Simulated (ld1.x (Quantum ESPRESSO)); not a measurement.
**Es: pseudopotential generation**

- system: einsteinium (Es, Z = 99), core [Xe] 4f14 5d10, reference valence 5f11 6s2 6p6 6d0 7s0 7p0 (an ion of charge +2), valence charge 21.
- method: RRKJ potential, PBE, scalar-relativistic, made with ld1.x (Quantum ESPRESSO) 7.5

## Outcome

| quantity | value |
| --- | --- |
| outcome | ended with an error |
| hardware | 1 CPU thread, shared host |
| wall time | 0.79 s |

## What went wrong

The generator stopped with the message “compute_phi: phi has nodes before r_c”. In words: the RRKJ expansion in Bessel functions gave a pseudo-wave with a node inside its radius. The 6s radius (0.600 bohr) lies inside the outermost all-electron node (0.674 bohr).

## Input file
```
 &input
   title='Es', zed=99., rel=1, dft='PBE', iswitch=3,
   config='[Rn] 5f11 6d0 7s0 7p0',
   nld=4, rlderiv=2.60, eminld=-7.0, emaxld=5.0, deld=0.02
 /
 &inputp
   pseudotype=2, tm=.false., rho0=0.005, lloc=-1, rcloc=1.65,
   nlcc=.false.,
   file_pseudopw='Es.UPF', file_wfcaegen='ae.wfc', file_wfcncgen='nc.wfc', file_beta='beta', file_chi='chi'
 /
4
6S  1  0   2.00   0.00  0.60  0.60  0.0
6P  2  1   6.00   0.00  2.35  2.35  0.0
6D  3  2   0.00   0.00  2.40  2.40  0.0
5F  4  3  11.00   0.00  1.15  1.15  0.0
 &test
   configts(1)='5f11 6s2 6p6 6d0 7s0 7p0'
 /
```

Run as:
```bash
ld1.x < Es.in > Es.out
```

## The program's output
```
     Program LD1 v.7.5
     --------------------------- All-electron run ----------------------------

     Es
     scalar relativistic calculation

     atomic number is 99.00
     dft =PBE   lsd =0 sic =0 latt =0  beta=0.20 tr2=1.0E-14
     Exchange-correlation= PBE
                           (   1   4   3   4   0   0   0)
     mesh =1297 r(mesh) =  99.97100 a.u. xmin = -7.00 dx = 0.01250
     1 Ry =  13.60569312 eV, c = 137.03599908

     n l     nl                  e(Ry)          e(Ha)          e(eV)
     1 0     1S 1( 2.00)    -10245.0108     -5122.5054   -139390.4736
     2 0     2S 1( 2.00)     -1972.2459      -986.1230    -26833.7728
     2 1     2P 1( 6.00)     -1588.6969      -794.3484    -21615.3221
     3 0     3S 1( 2.00)      -510.0707      -255.0354     -6939.8656
     3 1     3P 1( 6.00)      -405.5288      -202.7644     -5517.5005
     4 0     4S 1( 2.00)      -136.0726       -68.0363     -1851.3621
     4 1     4P 1( 6.00)      -102.0811       -51.0405     -1388.8839
     3 2     3D 1(10.00)      -325.7849      -162.8925     -4432.5297
     5 0     5S 1( 2.00)       -31.9050       -15.9525      -434.0895
     5 1     5P 1( 6.00)       -21.0619       -10.5309      -286.5612
     4 2     4D 1(10.00)       -71.7062       -35.8531      -975.6124
     6 0     6S 1( 2.00)        -5.3487        -2.6743       -72.7721
     5 2     5D 1(10.00)       -10.7268        -5.3634      -145.9458
     4 3     4F 1(14.00)       -40.7906       -20.3953      -554.9845
     6 1     6P 1( 6.00)        -2.8703        -1.4352       -39.0526
     5 3     5F 1(11.00)        -1.3983        -0.6991       -19.0247
     6 2     6D 1( 0.00)        -0.9608        -0.4804       -13.0723
     7 0     7S 1( 0.00)        -1.1446        -0.5723       -15.5725
     7 1     7P 1( 0.00)        -0.7333        -0.3667        -9.9774

     final scf error:  4.2E-15 reached in  29 iterations

     Etot =  -67660.642797 Ry,  -33830.321398 Ha, -920569.942397 eV

     Ekin =   82663.631197 Ry,   41331.815599 Ha, 1124695.998499 eV
     Encl = -174047.260065 Ry,  -87023.630033 Ha,-2368033.609343 eV
     Eh   =   24803.436345 Ry,   12401.718173 Ha,  337467.943307 eV
     Exc  =   -1080.450274 Ry,    -540.225137 Ha,  -14700.274861 eV

     normalization and overlap integrals

     s(1S/1S) =  1.000000  <r> =   0.0122  <r2> =    0.0002  r(max) =   0.0070
     s(2S/2S) =  1.000000  <r> =   0.0510  <r2> =    0.0031  r(max) =   0.0431
     s(2P/2P) =  1.000000  <r> =   0.0487  <r2> =    0.0029  r(max) =   0.0375
     s(3S/3S) =  1.000000  <r> =   0.1320  <r2> =    0.0200  r(max) =   0.1215
     s(3P/3P) =  1.000000  <r> =   0.1382  <r2> =    0.0222  r(max) =   0.1262
     s(4S/4S) =  1.000000  <r> =   0.2837  <r2> =    0.0908  r(max) =   0.2705
     s(4P/4P) =  1.000000  <r> =   0.3093  <r2> =    0.1086  r(max) =   0.2952
     s(3D/3D) =  1.000000  <r> =   0.1262  <r2> =    0.0186  r(max) =   0.1046
     s(5S/5S) =  1.000000  <r> =   0.5772  <r2> =    0.3724  r(max) =   0.5515
     s(5P/5P) =  1.000000  <r> =   0.6550  <r2> =    0.4815  r(max) =   0.6172
     s(4D/4D) =  1.000000  <r> =   0.3197  <r2> =    0.1175  r(max) =   0.2952
     s(6S/6S) =  1.000000  <r> =   1.2751  <r2> =    1.8180  r(max) =   1.1675
     s(5D/5D) =  1.000000  <r> =   0.7580  <r2> =    0.6526  r(max) =   0.6907
     s(4F/4F) =  1.000000  <r> =   0.3100  <r2> =    0.1117  r(max) =   0.2541
     s(6P/6P) =  1.000000  <r> =   1.6201  <r2> =    2.9590  r(max) =   1.4260
     s(5F/5F) =  1.000000  <r> =   1.1433  <r2> =    1.6192  r(max) =   0.8436
     s(6D/6D) =  1.000000  <r> =   2.6692  <r2> =    8.2496  r(max) =   2.1274
     s(7S/7S) =  1.000000  <r> =   3.2546  <r2> =   11.7977  r(max) =   2.9078
     s(7P/7P) =  1.000000  <r> =   4.2721  <r2> =   20.3576  r(max) =   3.8763

     ------------------------ End of All-electron run ------------------------

     --------------------- Generating NC pseudopotential ---------------------

      Generating local potential from pseudized AE potential:
      Matching radius rcloc =   1.6500

      Local pseudo, rcloc= 1.657 Estimated cut-off energy=     8.85 Ry

      Wfc   6S  rcut= 0.594  Estimated cut-off energy=      176.98 Ry
      Using 4 Bessel functions for this wfc, rho(0) = 0.005
     l=   0 Node at 0.16610754
      This function has    1 nodes for 0 < r <    0.594

 %%%%%%%%%%%%%%%%%%%%%%%%%%%%%%%%%%%%%%%%%%%%%%%%%%%%%%%%%%%%%%%%%%%%%%%%%%%%%%
     Error in routine compute_phi (1):
     phi has nodes before r_c
 %%%%%%%%%%%%%%%%%%%%%%%%%%%%%%%%%%%%%%%%%%%%%%%%%%%%%%%%%%%%%%%%%%%%%%%%%%%%%%

     stopping ...
```

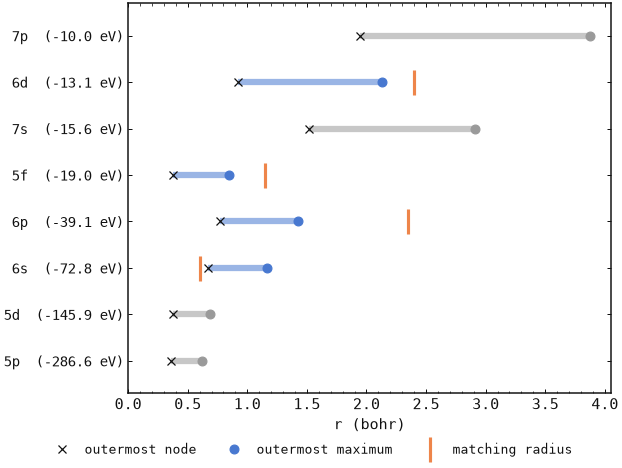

*Outer shells of the all-electron reference atom: each bar runs from the outermost node (or the nucleus) to the outermost maximum of u(r); the tick is the radius chosen for the pseudo-wave. Shells without a tick have no pseudo-wave of their own. Levels, nodes and maxima are from ld1.x, scalar-relativistic.*

- Radii against the shells: 6s: 0.60 bohr, inside the outermost node; 6p: 2.35 bohr, outside the maximum; 5f: 1.15 bohr, outside the maximum; 6d: 2.40 bohr, outside the maximum.
